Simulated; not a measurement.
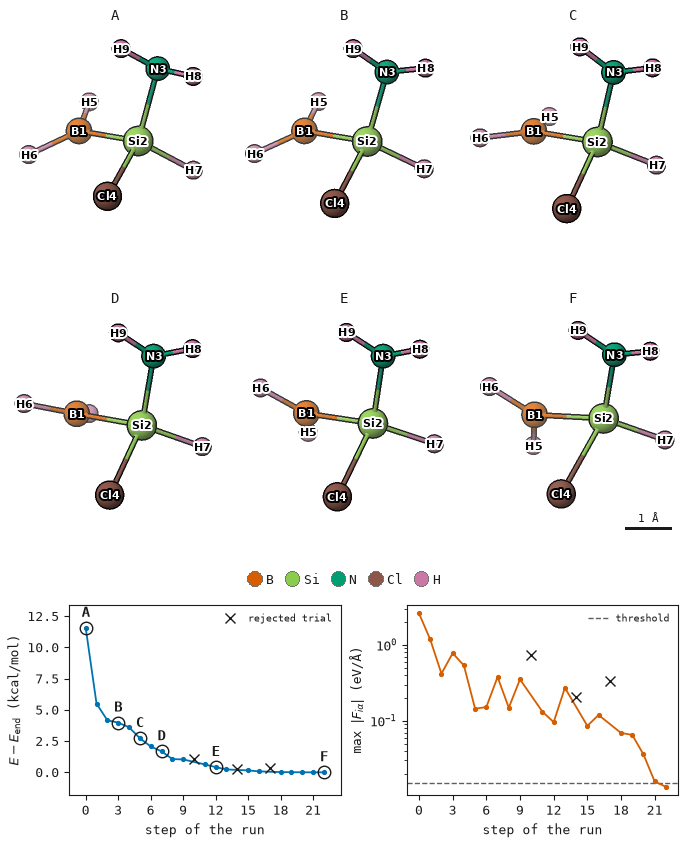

Frames of a relaxation of BSiNH5Cl, marked on the history of the run. Style: ball-and-stick. Shown from a free direction.

The run was meant to prepare an end point of a later path (torsion) calculation, from a guessed geometry; whether the relaxed structure still is that end point isn't judged here.

All numbers below come from RKS B3LYP-D4/def2-SVP. Settings: no spin polarisation; force threshold 0.015 eV/Å; at most 40 steps.

Describe the path.

Answer. After 19 accepted moves (22 points after the start) the energy has fallen by 11.6 kcal/mol. The largest force component goes from 2.6 to 0.013 eV/Å. The line search rejected the trial steps at points 10, 14, 17 of the run, counted from 0. The atom that moves furthest after the best rigid fit is H5 (1.37 Å). By element the largest moves are H 1.37 Å, Cl 0.70 Å, N 0.22 Å, Si 0.22 Å, B 0.07 Å. Near-neighbour distances that change, for instance: B1–Si2 1.876 → 1.984 Å, Si2–Cl4 2.050 → 2.144 Å, Si2–N3 1.775 → 1.717 Å, N3–H8 1.067 → 1.016 Å. Among the angles between lasting bonds that change: B1–Si2–Cl4 111.3° → 89.8°, Si2–N3–H8 106.2° → 121.4°, B1–Si2–H7 108.8° → 122.0°. Among other motions, groups turn about B1–Si2 by about 85°. From step 0 to 3: H8 moves most (0.23 Å), energy −7.59 kcal/mol. From step 3 to 5: H6 moves most (0.40 Å), energy −1.25 kcal/mol. From step 5 to 7: H6 moves most (0.40 Å), energy −1.05 kcal/mol. From step 7 to 12: H5 moves most (0.46 Å), energy −1.26 kcal/mol. From step 12 to 22: H5 moves most (0.32 Å), energy −0.42 kcal/mol.

```json
{"step": "0", "E − E(0), kcal/mol": "0.00", "largest force component, eV/Å": "2.5928", "note": ""}
{"step": "1", "E − E(0), kcal/mol": "-6.07", "largest force component, eV/Å": "1.1773", "note": ""}
{"step": "2", "E − E(0), kcal/mol": "-7.40", "largest force component, eV/Å": "0.4172", "note": ""}
{"step": "3", "E − E(0), kcal/mol": "-7.59", "largest force component, eV/Å": "0.7759", "note": ""}
{"step": "4", "E − E(0), kcal/mol": "-7.96", "largest force component, eV/Å": "0.5346", "note": ""}
{"step": "5", "E − E(0), kcal/mol": "-8.83", "largest force component, eV/Å": "0.1441", "note": ""}
{"step": "6", "E − E(0), kcal/mol": "-9.50", "largest force component, eV/Å": "0.1515", "note": ""}
{"step": "7", "E − E(0), kcal/mol": "-9.88", "largest force component, eV/Å": "0.3769", "note": ""}
{"step": "8", "E − E(0), kcal/mol": "-10.51", "largest force component, eV/Å": "0.1486", "note": ""}
{"step": "9", "E − E(0), kcal/mol": "-10.53", "largest force component, eV/Å": "0.3508", "note": ""}
{"step": "10", "E − E(0), kcal/mol": "-10.50", "largest force component, eV/Å": "0.7339", "note": "rejected"}
{"step": "11", "E − E(0), kcal/mol": "-10.93", "largest force component, eV/Å": "0.1314", "note": ""}
{"step": "12", "E − E(0), kcal/mol": "-11.15", "largest force component, eV/Å": "0.0959", "note": ""}
{"step": "13", "E − E(0), kcal/mol": "-11.33", "largest force component, eV/Å": "0.2715", "note": ""}
{"step": "14", "E − E(0), kcal/mol": "-11.33", "largest force component, eV/Å": "0.2086", "note": "rejected"}
{"step": "15", "E − E(0), kcal/mol": "-11.41", "largest force component, eV/Å": "0.0856", "note": ""}
{"step": "16", "E − E(0), kcal/mol": "-11.49", "largest force component, eV/Å": "0.1192", "note": ""}
{"step": "17", "E − E(0), kcal/mol": "-11.26", "largest force component, eV/Å": "0.3344", "note": "rejected"}
{"step": "18", "E − E(0), kcal/mol": "-11.55", "largest force component, eV/Å": "0.0690", "note": ""}
{"step": "19", "E − E(0), kcal/mol": "-11.56", "largest force component, eV/Å": "0.0651", "note": ""}
{"step": "20", "E − E(0), kcal/mol": "-11.56", "largest force component, eV/Å": "0.0360", "note": ""}
{"step": "21", "E − E(0), kcal/mol": "-11.57", "largest force component, eV/Å": "0.0158", "note": ""}
{"step": "22", "E − E(0), kcal/mol": "-11.57", "largest force component, eV/Å": "0.0135", "note": ""}
```

Time and hardware: the B3LYP-D4/def2-SVP relaxation behind this (9 atoms in its input) needed 96 s on one thread of AMD EPYC 7R43 (Zen 3), with a peak memory of 0.19 GiB. The command was `dft run input.yaml --threads 1 --pin off --max-ram 2048MiB --backend cpu --events-out ev --progress --plain --runs-dir out`. The host was shared, so the time is rough. The program was a development build.
